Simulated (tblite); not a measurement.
**C3H6Cl2F2Ga2: geometry relaxation (part 3 of 3)**

Continued. System: C3H6Cl2F2Ga2. Method: GFN2-xTB geometry optimisation, gas phase (tblite 0.8.0). It belongs to a series of runs on one base structure; here: H on Ga replaced by isopropenyl.

Geometry of the input (Å):
```
C  -1.7062  0.8847  1.4796
C  -1.2993  0.0878  0.4967
C  -2.1230  -1.1016  0.1719
Ga 0.3901  0.5362  -0.4028
Cl 2.1134  0.8201  0.9816
Ga 3.3360  -0.0722  -0.6276
F  4.6890  -1.0712  -0.0370
F  3.7614  1.0483  -1.9745
Cl 1.5265  -1.1919  -1.1974
H  -1.1778  1.7724  1.8037
H  -2.6560  0.6680  2.0051
H  -2.1417  -1.3581  -0.8979
H  -1.8619  -1.9653  0.8196
H  -3.1785  -0.8645  0.4439
H  0.3235  1.8153  -1.3765
```

## Trajectory as extended XYZ, continued
```
15
Properties=species:S:1:pos:R:3:forces:R:3 step=142 energy=-835.13788
C    -2.1794    1.0227    1.2415    0.0430  -0.1250  -0.1200
C    -1.3258    0.2788    0.5417   -0.0010   0.0360   0.0330
C    -1.3292   -1.2253    0.5404   -0.0090   0.0650   0.0010
Ga    0.1451    1.1620   -0.5155    0.0090   0.0760  -0.0020
Cl    2.1404    0.9932    0.7276   -0.0190   0.0370   0.0360
Ga    2.9032   -0.4727   -0.7389   -0.0320   0.0000   0.0110
F     3.0351   -2.0603   -0.0118   -0.0150   0.0180  -0.0440
F     4.3435    0.0424   -1.5777    0.0160  -0.0290  -0.0070
Cl    1.1242   -0.2403   -2.0822   -0.0090  -0.0060   0.0120
H    -2.1624    2.1048    1.1829    0.0450  -0.0460   0.0260
H    -2.9426    0.5804    1.8672   -0.0260   0.0230   0.0140
H    -1.6314   -1.5722   -0.4512    0.0410  -0.0480  -0.0130
H    -0.3206   -1.6067    0.7394   -0.0270   0.0150  -0.0160
H    -2.0153   -1.6374    1.2751   -0.0320   0.0020   0.0720
H     0.2108    2.6386   -1.0501    0.0170  -0.0170  -0.0020
15
Properties=species:S:1:pos:R:3:forces:R:3 step=149 energy=-835.15185
C    -2.2413    0.9958    1.1537    0.0320   0.0050  -0.0100
C    -1.2947    0.2886    0.5422   -0.0350  -0.0090   0.0070
C    -1.2087   -1.2121    0.6036   -0.0010   0.0230   0.0240
Ga    0.1577    1.2380   -0.4820   -0.0100  -0.0150   0.0260
Cl    2.1680    1.0211    0.7260    0.0180  -0.0270   0.0050
Ga    2.8245   -0.5022   -0.7440   -0.0310   0.0080  -0.0060
F     2.7854   -2.1465   -0.1480    0.0040   0.0150   0.0110
F     4.3288   -0.0911   -1.5263    0.0130  -0.0080   0.0080
Cl    1.0835   -0.1363   -2.0989   -0.0170   0.0230  -0.0150
H    -2.2679    2.0773    1.0742    0.0000  -0.0570  -0.0120
H    -3.0227    0.5371    1.7456    0.0230  -0.0080  -0.0030
H    -1.5282   -1.6352   -0.3513   -0.0120   0.0000  -0.0330
H    -0.1706   -1.5240    0.7660    0.0090  -0.0030   0.0300
H    -1.8316   -1.6279    1.3936   -0.0010   0.0290  -0.0040
H     0.2135    2.7252   -0.9659    0.0070   0.0250  -0.0270
15
Properties=species:S:1:pos:R:3:forces:R:3 step=155 energy=-835.15385
C    -2.2522    0.9868    1.1383    0.0200  -0.0230  -0.0150
C    -1.2892    0.2908    0.5402   -0.0030   0.0100   0.0170
C    -1.1780   -1.2070    0.6177   -0.0110   0.0220   0.0240
Ga    0.1643    1.2554   -0.4690   -0.0060   0.0100   0.0030
Cl    2.1782    1.0083    0.7396   -0.0300  -0.0020  -0.0070
Ga    2.7910   -0.5095   -0.7491    0.0290   0.0000  -0.0320
F     2.7245   -2.1575   -0.1695   -0.0030  -0.0030   0.0160
F     4.3146   -0.1270   -1.5137   -0.0110  -0.0080   0.0140
Cl    1.0750   -0.0905   -2.1147   -0.0080   0.0040  -0.0150
H    -2.2989    2.0643    1.0436    0.0010   0.0100  -0.0030
H    -3.0303    0.5216    1.7287    0.0100  -0.0230  -0.0010
H    -1.5035   -1.6451   -0.3287    0.0110  -0.0050  -0.0180
H    -0.1336   -1.5013    0.7759   -0.0050  -0.0110   0.0130
H    -1.7880   -1.6203    1.4190   -0.0020   0.0130  -0.0030
H     0.2217    2.7393   -0.9700    0.0080   0.0090   0.0060
15
Properties=species:S:1:pos:R:3:forces:R:3 step=161 energy=-835.15594
C    -2.2796    0.9772    1.1054   -0.0020  -0.0020  -0.0040
C    -1.2813    0.2978    0.5483   -0.0080   0.0050  -0.0010
C    -1.1527   -1.1970    0.6531    0.0060   0.0090  -0.0060
Ga    0.1757    1.2775   -0.4417    0.0040  -0.0070  -0.0020
Cl    2.1812    0.9665    0.7406   -0.0040   0.0000  -0.0080
Ga    2.7776   -0.5245   -0.7909    0.0030  -0.0050   0.0100
F     2.6993   -2.1764   -0.2206   -0.0070   0.0070   0.0000
F     4.3201   -0.1424   -1.5129   -0.0050  -0.0030  -0.0060
Cl    1.0614   -0.0473   -2.1336    0.0030   0.0040   0.0040
H    -2.3516    2.0524    1.0003    0.0010  -0.0030  -0.0030
H    -3.0633    0.4930    1.6730    0.0050   0.0040   0.0100
H    -1.4408   -1.6547   -0.2969    0.0110   0.0000   0.0040
H    -0.1124   -1.4798    0.8525   -0.0030   0.0050   0.0050
H    -1.7861   -1.6012    1.4407    0.0010  -0.0010  -0.0150
H     0.2479    2.7669   -0.9289   -0.0050  -0.0130   0.0100
15
Properties=species:S:1:pos:R:3:forces:R:3 step=167 energy=-835.15637
C    -2.2929    0.9751    1.0896    0.0030   0.0060   0.0040
C    -1.2831    0.2994    0.5490    0.0020  -0.0020   0.0060
C    -1.1421   -1.1929    0.6658    0.0090  -0.0190  -0.0070
Ga    0.1820    1.2796   -0.4271   -0.0140  -0.0040  -0.0030
Cl    2.1844    0.9469    0.7467    0.0090   0.0070   0.0030
Ga    2.7762   -0.5258   -0.8037   -0.0140  -0.0040   0.0090
F     2.6794   -2.1783   -0.2424   -0.0020  -0.0120   0.0050
F     4.3193   -0.1548   -1.5273    0.0030   0.0040  -0.0090
Cl    1.0587   -0.0252   -2.1360    0.0080  -0.0020  -0.0070
H    -2.3712    2.0490    0.9737    0.0000  -0.0070   0.0020
H    -3.0780    0.4910    1.6554    0.0040   0.0010  -0.0030
H    -1.4073   -1.6604   -0.2859    0.0090   0.0050  -0.0090
H    -0.1034   -1.4663    0.8863   -0.0020   0.0150   0.0030
H    -1.7856   -1.6011    1.4426   -0.0110   0.0050   0.0030
H     0.2591    2.7718   -0.8982   -0.0040   0.0080   0.0020
15
Properties=species:S:1:pos:R:3:forces:R:3 step=173 energy=-835.15677
C    -2.3024    0.9731    1.0767   -0.0010   0.0030   0.0080
C    -1.2848    0.2996    0.5492    0.0090   0.0030  -0.0040
C    -1.1355   -1.1908    0.6757   -0.0060   0.0000   0.0030
Ga    0.1836    1.2810   -0.4198    0.0050   0.0050  -0.0050
Cl    2.1898    0.9361    0.7506    0.0020  -0.0010   0.0010
Ga    2.7726   -0.5330   -0.8062    0.0070   0.0060  -0.0100
F     2.6763   -2.1894   -0.2546   -0.0040   0.0000   0.0040
F     4.3095   -0.1595   -1.5475   -0.0150  -0.0060   0.0070
Cl    1.0623   -0.0075   -2.1409    0.0010  -0.0030   0.0060
H    -2.3864    2.0455    0.9531    0.0020   0.0010   0.0040
H    -3.0882    0.4873    1.6396   -0.0080   0.0010   0.0000
H    -1.3747   -1.6634   -0.2804    0.0110  -0.0040  -0.0050
H    -0.1000   -1.4514    0.9220    0.0090  -0.0080   0.0020
H    -1.7938   -1.5995    1.4400   -0.0050  -0.0020  -0.0060
H     0.2672    2.7799   -0.8690   -0.0070   0.0040  -0.0050
15
Properties=species:S:1:pos:R:3:forces:R:3 step=180 energy=-835.15720
C    -2.2925    0.9694    1.0839   -0.0010  -0.0040   0.0010
C    -1.2767    0.3003    0.5466   -0.0140  -0.0180  -0.0040
C    -1.1224   -1.1903    0.6692   -0.0060   0.0070  -0.0020
Ga    0.1779    1.2895   -0.4340    0.0040   0.0020   0.0090
Cl    2.1862    0.9531    0.7417   -0.0070   0.0110   0.0040
Ga    2.7574   -0.5384   -0.7958   -0.0040  -0.0060   0.0050
F     2.6371   -2.1884   -0.2283   -0.0010   0.0030   0.0000
F     4.2987   -0.1906   -1.5354    0.0100  -0.0020  -0.0040
Cl    1.0674    0.0025   -2.1478   -0.0140  -0.0020  -0.0070
H    -2.3817    2.0410    0.9576   -0.0010   0.0080   0.0150
H    -3.0716    0.4813    1.6548    0.0050   0.0070  -0.0100
H    -1.3597   -1.6604   -0.2889    0.0070  -0.0010   0.0050
H    -0.0855   -1.4482    0.9129    0.0020  -0.0080   0.0120
H    -1.7802   -1.6030    1.4324    0.0110   0.0000  -0.0150
H     0.2412    2.7902   -0.8805    0.0070   0.0020  -0.0080
15
Properties=species:S:1:pos:R:3:forces:R:3 step=186 energy=-835.15830
C    -2.2885    0.9643    1.0908   -0.0150   0.0030  -0.0030
C    -1.2706    0.3020    0.5501    0.0240   0.0090  -0.0050
C    -1.1030   -1.1864    0.6693    0.0180  -0.0260  -0.0130
Ga    0.1740    1.3025   -0.4369   -0.0020  -0.0040   0.0150
Cl    2.1856    0.9723    0.7301    0.0090  -0.0120  -0.0120
Ga    2.7334   -0.5459   -0.7962    0.0020   0.0190   0.0050
F     2.5887   -2.1922   -0.2245   -0.0010   0.0010   0.0020
F     4.2851   -0.2213   -1.5289   -0.0090  -0.0050   0.0030
Cl    1.0517    0.0113   -2.1538    0.0030  -0.0080  -0.0030
H    -2.3840    2.0355    0.9704    0.0060   0.0240   0.0020
H    -3.0662    0.4727    1.6589   -0.0100  -0.0220   0.0130
H    -1.2585   -1.6491   -0.3085   -0.0040  -0.0130  -0.0260
H    -0.0843   -1.4379    0.9877   -0.0090   0.0340   0.0040
H    -1.8091   -1.6196    1.3743   -0.0120   0.0040   0.0190
H     0.2411    2.7998   -0.8946    0.0000  -0.0020  -0.0010
15
Properties=species:S:1:pos:R:3:forces:R:3 step=192 energy=-835.15868
C    -2.2892    0.9626    1.0898   -0.0050   0.0050   0.0050
C    -1.2695    0.3025    0.5491    0.0020   0.0000  -0.0030
C    -1.0984   -1.1861    0.6675    0.0000  -0.0030   0.0010
Ga    0.1757    1.3044   -0.4328    0.0040  -0.0010  -0.0020
Cl    2.1905    0.9736    0.7267    0.0000   0.0030   0.0010
Ga    2.7258   -0.5465   -0.7977    0.0030   0.0000  -0.0030
F     2.5741   -2.1910   -0.2231    0.0010  -0.0010   0.0030
F     4.2788   -0.2281   -1.5285    0.0000  -0.0030  -0.0020
Cl    1.0465    0.0123   -2.1556    0.0000  -0.0010   0.0010
H    -2.3817    2.0355    0.9752   -0.0060  -0.0070   0.0030
H    -3.0669    0.4668    1.6555    0.0000  -0.0010   0.0000
H    -1.2298   -1.6502   -0.3141    0.0010   0.0020   0.0080
H    -0.0850   -1.4264    1.0095   -0.0030   0.0050  -0.0050
H    -1.8159   -1.6221    1.3603    0.0010   0.0020  -0.0070
H     0.2407    2.8006   -0.8935    0.0030   0.0010   0.0010
```

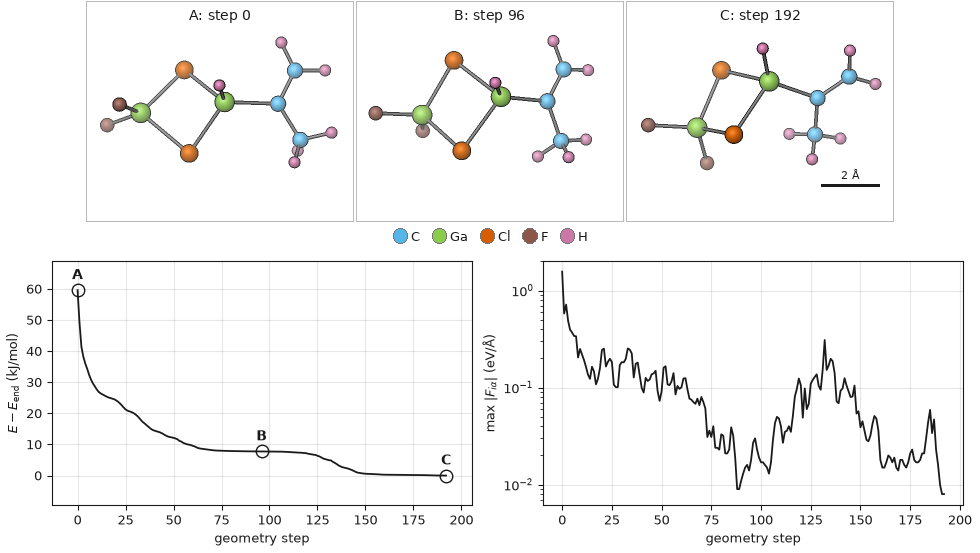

**Figure 1.** Frames of the relaxation (ball-and-stick view, seen on its broad side) above the curves, on which the letters mark them (steps are counted from 0).

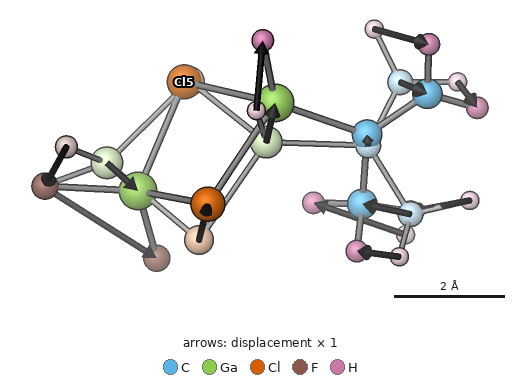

**Figure 2.** Start (faint) and end (solid) with the displacements as black arrows, at true length (ball-and-stick view, seen on its broad side). The two geometries are laid on each other by the best rigid fit. The atom that moves furthest after the best rigid fit is F7 (2.46 Å). Largest moves by element: F 2.46 Å, H 1.78 Å, Cl 1.70 Å, C 1.05 Å, Ga 0.83 Å. Distances before and after: Ga4–Cl5 2.229 → 2.348 Å, Ga4–Cl9 2.216 → 2.323 Å, Ga6–F8 1.803 → 1.746 Å, C2–Ga4 1.966 → 2.014 Å. Among the angles that change: C2–Ga4–H15 115.0° → 130.4°, Cl9–Ga4–H15 115.1° → 107.3°, C3–C2–Ga4 124.1° → 116.7°. Over 192 geometry steps the energy falls by 59.6 kJ/mol. Largest force component: 1.6 eV/Å at the start, 0.008 eV/Å at the end. (Atoms are counted from 1 in the order of the input.)

## Summary

| quantity | value |
| --- | --- |
| outcome | converged |
| total energy | −835.1587 eV |
| wall time | 3.7 s |
| peak memory | 0.18 GiB |

Hardware: one thread of Arm Neoverse N1. The host was shared with other jobs.
